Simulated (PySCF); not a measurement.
# How the numerical set-up moves the result for SiI

Which parts of the numerical set-up matter for SiI? Each run edits the base script.

Computed with PySCF 2.14.0. Level: each script names its method and basis.

4 further runs of the same task are left out: 1 for a known fault of the program, 3 that didn't finish.

### Step 1. Starting geometry

SiI: 2 atoms, charge 0, spin multiplicity 2.

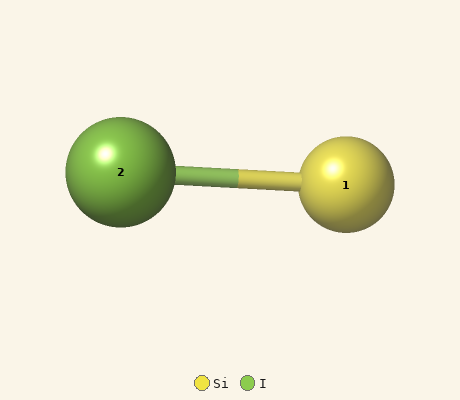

As it starts; silicon yellow, iodine green; atoms are numbered from 1 in the order of the file.

### Step 2. The base run

input.py

```python
from pyscf import gto, scf, tdscf

mol = gto.M(
    atom='Si 0 0 0; I 0 0 2.425',
    basis='def2-svp',
    ecp={'I': 'def2-svp'},
    charge=0,
    spin=1,
    verbose=4,
)
mf = scf.UHF(mol)
mf.kernel()
td = tdscf.TDHF(mf)
td.nstates = 3
td.kernel()
td.analyze(verbose=3)
mf.dip_moment()
print('orbital energies (hartree):', [e[max(0, n-3):n+3].round(4) for e, n in zip(mf.mo_energy, mol.nelec)])
```

Run with:

```sh
$ python input.py
```

The log of this run is left out.

It gives: E(SCF) = -585.471968 Eh, 14 cycles, ⟨S²⟩ = 0.766, μ = 1.09 D, excitations 1.80, 3.59, 4.24 eV.

The bond length is a typed value, not an optimised one.

### Step 3. X2c-svpall (core potential off, X2C on)

Edit 1 changes basis set: def2-svp → x2c-svpall; core potential: on → off; spin-free X2C: off → on. The core potential changes with it: totals don't compare.

Edit input.py of step 2 so:

```diff
@@ -4,4 +4,3 @@
     atom='Si 0 0 0; I 0 0 2.425',
-    basis='def2-svp',
-    ecp={'I': 'def2-svp'},
+    basis='x2c-svpall',
     charge=0,
@@ -11,2 +10,3 @@
 mf = scf.UHF(mol)
+mf = mf.sfx2c1e()
 mf.kernel()
@@ -15,3 +15,3 @@
 td.kernel()
-td.analyze(verbose=3)
+td.analyze()
 mf.dip_moment()
```

Run with:

```sh
$ python input.py
```

Standard output:

```text
PySCF version 2.14.0

[INPUT] verbose = 4
[INPUT] num. atoms = 2
[INPUT] num. electrons = 67
[INPUT] charge = 0
[INPUT] spin (= nelec alpha-beta = 2S) = 1
[INPUT] symmetry False subgroup None
[INPUT] Mole.unit = angstrom
[INPUT] Symbol           X                Y                Z      unit          X                Y                Z       unit  Magmom
[INPUT]  1 Si     0.000000000000   0.000000000000   0.000000000000 AA    0.000000000000   0.000000000000   0.000000000000 Bohr   0.0
[INPUT]  2 I      0.000000000000   0.000000000000   2.425000000000 AA    0.000000000000   0.000000000000   4.582585852070 Bohr   0.0

nuclear repulsion = 161.917315671192
number of shells = 6
number of NR pGTOs = 141
number of NR cGTOs = 54
basis = x2c-svpall
ecp = {}

******** <class 'pyscf.x2c.sfx2c1e.sfX2C1eUHF'> ********
method = sfX2C1eUHF
initial guess = minao
damping factor = 0
level_shift factor = 0
DIIS = <class 'pyscf.scf.diis.CDIIS'>
diis_start_cycle = 1
diis_space = 8
diis_damp = 0
SCF conv_tol = 1e-09
SCF conv_tol_grad = None
SCF max_cycles = 50
direct_scf = True
direct_scf_tol = 1e-13
number electrons alpha = 34  beta = 33

******** <class 'pyscf.x2c.sfx2c1e.SpinFreeX2CHelper'> ********
approx = 1e
xuncontract = 1
Set gradient conv threshold to 3.16228e-05
init E= -7401.32003041478

[... the frontier-level lines of each cycle are left out ...]

cycle= 1 E= -7401.45976794983  delta_E= -0.14  |g|= 0.168  |ddm|= 1.18
cycle= 2 E= -7401.48495075528  delta_E= -0.0252  |g|= 0.0829  |ddm|= 0.452
cycle= 3 E= -7401.49068745034  delta_E= -0.00574  |g|= 0.0206  |ddm|= 0.158
cycle= 4 E= -7401.49153744058  delta_E= -0.00085  |g|= 0.0062  |ddm|= 0.0696
cycle= 5 E= -7401.49163799412  delta_E= -0.000101  |g|= 0.00269  |ddm|= 0.0238
cycle= 6 E= -7401.4916634212  delta_E= -2.54e-05  |g|= 0.00121  |ddm|= 0.0144
cycle= 7 E= -7401.491669333  delta_E= -5.91e-06  |g|= 0.000543  |ddm|= 0.00813
cycle= 8 E= -7401.49167059864  delta_E= -1.27e-06  |g|= 0.000261  |ddm|= 0.00379
cycle= 9 E= -7401.4916709452  delta_E= -3.47e-07  |g|= 7.87e-05  |ddm|= 0.0024
cycle= 10 E= -7401.49167097149  delta_E= -2.63e-08  |g|= 2.03e-05  |ddm|= 0.000626
cycle= 11 E= -7401.49167097293  delta_E= -1.44e-09  |g|= 6.25e-06  |ddm|= 0.000136
cycle= 12 E= -7401.4916709731  delta_E= -1.69e-10  |g|= 2.65e-06  |ddm|= 3.56e-05
Extra cycle  E= -7401.49167097311  delta_E= -1.27e-11  |g|= 1.82e-06  |ddm|= 7.08e-06
converged SCF energy = -7401.49167097311  <S^2> = 0.76614962  2S+1 = 2.0160849

******** <class 'pyscf.tdscf.uhf.TDHF'> for <class 'pyscf.x2c.sfx2c1e.sfX2C1eUHF'> ********
nstates = 3
deg_eia_thresh = 1.000e-03
wfnsym = None
conv_tol = 1e-05
eigh lindep = 1e-12
eigh level_shift = 0
eigh max_cycle = 100

Excitation energies (eV)
[1.85066469 3.62058683 4.25460407]

** Excitation energies and oscillator strengths **
Excited State   1:      1.85066 eV    669.94 nm  f=0.0006
      30a ->   35a      0.23365
      32a ->   35a      0.62951
      30b ->   34b     -0.25434
      33b ->   34b     -0.77729
Excited State   2:      3.62059 eV    342.44 nm  f=0.0002
      31a ->   36a      0.11501
      34a ->   36a      0.98505
Excited State   3:      4.25460 eV    291.41 nm  f=0.0314
      32a ->   35a      0.78194
      33b ->   34b      0.61859

** Transition electric dipole moments (AU) **
state          X           Y           Z        Dip. S.      Osc.
  1        -0.0089     -0.1184     -0.0000      0.0141      0.0006
  2        -0.0459      0.0034      0.0000      0.0021      0.0002
  3         0.0411      0.5475     -0.0000      0.3014      0.0314

** Transition velocity dipole moments (imaginary part, AU) **
state          X           Y           Z        Dip. S.      Osc.
  1        -0.0017     -0.0222     -0.0000      0.0005      0.0049
  2        -0.0137      0.0010      0.0000      0.0002      0.0009
  3         0.0072      0.0967      0.0000      0.0094      0.0401

** Transition magnetic dipole moments (imaginary part, AU) **
state          X           Y           Z
  1         0.1527     -0.0115     -0.0000
  2         0.0291      0.3881      0.0000
  3        -1.9353      0.1451      0.0000
Dipole moment(X, Y, Z, Debye):  0.00000, -0.00000, -0.96028
orbital energies (hartree): [array([-0.3917, -0.387 , -0.2841, -0.0013,  0.1119,  0.258 ]), array([-0.3874, -0.3791, -0.3729,  0.0146,  0.0589,  0.1273])]
```

Run time: 19 s. Hardware: 1 thread, shared host.

Result: E(SCF) = -7401.491671 Eh, 12 cycles, ⟨S²⟩ = 0.766, μ = 0.96 D, excitations 1.85, 3.62, 4.25 eV.

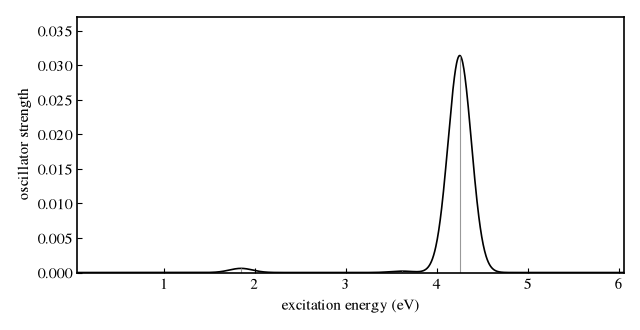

The absorption lines that the run found. Lines are broadened to a width of 0.30 eV (Gaussian).

### Step 4. Sbkjc

Edit 2 changes basis set: def2-svp → sbkjc. The core potential changes with it: totals don't compare.

Edit input.py of step 2 so:

```diff
@@ -4,4 +4,4 @@
     atom='Si 0 0 0; I 0 0 2.425',
-    basis='def2-svp',
-    ecp={'I': 'def2-svp'},
+    basis='sbkjc',
+    ecp={'Si': 'sbkjc', 'I': 'sbkjc'},
     charge=0,
```

Run with:

```sh
$ python input.py
```

Standard output:

```text
[... 4 set-up lines left out, the same as in an earlier log ...]
[INPUT] num. electrons = 11
[... 8 set-up lines left out, the same as in an earlier log ...]
nuclear repulsion = 6.11008738381856
number of shells = 8
number of NR pGTOs = 36
number of NR cGTOs = 16
basis = sbkjc
ecp = {'Si': 'sbkjc', 'I': 'sbkjc'}
[... 1 set-up line left out, the same as in an earlier log ...]
******** <class 'pyscf.scf.uhf.UHF'> ********
method = UHF
[... 12 set-up lines left out, the same as in an earlier log ...]
number electrons alpha = 6  beta = 5
[... 1 set-up line left out, the same as in an earlier log ...]
init E= -14.2818932202309

[... the frontier-level lines of each cycle are left out ...]

cycle= 1 E= -14.8836683735543  delta_E= -0.602  |g|= 0.135  |ddm|= 1.86
cycle= 2 E= -14.9129369631261  delta_E= -0.0293  |g|= 0.0459  |ddm|= 0.457
cycle= 3 E= -14.9158663121023  delta_E= -0.00293  |g|= 0.0156  |ddm|= 0.107
cycle= 4 E= -14.9165302307496  delta_E= -0.000664  |g|= 0.00462  |ddm|= 0.0748
cycle= 5 E= -14.9165981997441  delta_E= -6.8e-05  |g|= 0.00115  |ddm|= 0.0261
cycle= 6 E= -14.9166025780907  delta_E= -4.38e-06  |g|= 0.000444  |ddm|= 0.0051
cycle= 7 E= -14.9166035216856  delta_E= -9.44e-07  |g|= 0.000124  |ddm|= 0.00241
cycle= 8 E= -14.9166036099068  delta_E= -8.82e-08  |g|= 4.89e-05  |ddm|= 0.00084
cycle= 9 E= -14.9166036241197  delta_E= -1.42e-08  |g|= 1.83e-05  |ddm|= 0.000441
cycle= 10 E= -14.9166036259588  delta_E= -1.84e-09  |g|= 7.18e-06  |ddm|= 0.000169
cycle= 11 E= -14.9166036262745  delta_E= -3.16e-10  |g|= 2.15e-06  |ddm|= 7.32e-05
Extra cycle  E= -14.9166036262897  delta_E= -1.51e-11  |g|= 1.35e-06  |ddm|= 8.23e-06
converged SCF energy = -14.9166036262897  <S^2> = 0.75442802  2S+1 = 2.0044231

******** <class 'pyscf.tdscf.uhf.TDHF'> for <class 'pyscf.scf.uhf.UHF'> ********
nstates = 3
deg_eia_thresh = 1.000e-03
wfnsym = None
conv_tol = 1e-05
eigh lindep = 1e-12
eigh level_shift = 0
eigh max_cycle = 100

Excitation energies (eV)
[1.90072654 3.4562467  3.96505446]

** Excitation energies and oscillator strengths **
Excited State   1:      1.90073 eV    652.30 nm  f=0.0013
Excited State   2:      3.45625 eV    358.72 nm  f=0.0001
Excited State   3:      3.96505 eV    312.69 nm  f=0.0423
Dipole moment(X, Y, Z, Debye): -0.00000, -0.00000, -1.80566
orbital energies (hartree): [array([-0.3919, -0.3907, -0.2941, -0.0245,  0.0709,  0.2647]), array([-0.3929, -0.3854, -0.3701, -0.0037,  0.031 ,  0.0859])]
```

Run time: 0.71 s. Hardware: 1 thread, shared host.

Result: E(SCF) = -14.916604 Eh, 11 cycles, ⟨S²⟩ = 0.754, μ = 1.81 D, excitations 1.90, 3.46, 3.97 eV.

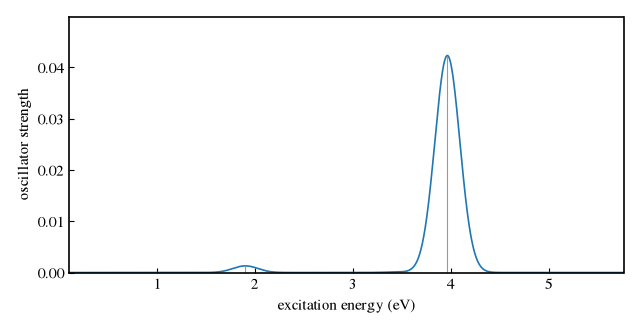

The absorption lines that the run found. Lines are broadened to a width of 0.30 eV (Gaussian).

### Step 5. Comparison

```tsv
run	E(SCF) (hartree)	from base (eV)	cycles	gap, α spin (eV)	SCF dipole (D)	functions	after the SCF
base	-585.471968	0	14	7.70	1.09	44	lowest root found 1.80 eV
x2c-svpall (core potential off, X2C on)	-7401.491671	not comparable	12	7.70	0.96	54	lowest root found 1.85 eV
sbkjc	-14.916604	not comparable	11	7.34	1.81	16	lowest root found 1.90 eV
```

Wall time on 1 thread, shared host, start-up included: base 12 s; x2c-svpall (core potential off, X2C on) 19 s; sbkjc 0.71 s.

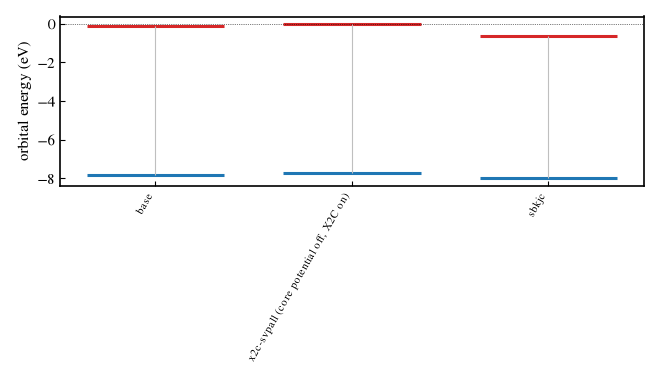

Frontier levels by run: filled blue, empty red. Open-shell runs show the α spin alone.

Total energies from different bases, Hamiltonians or methods carry different errors, so properties are taken as differences within one set-up.
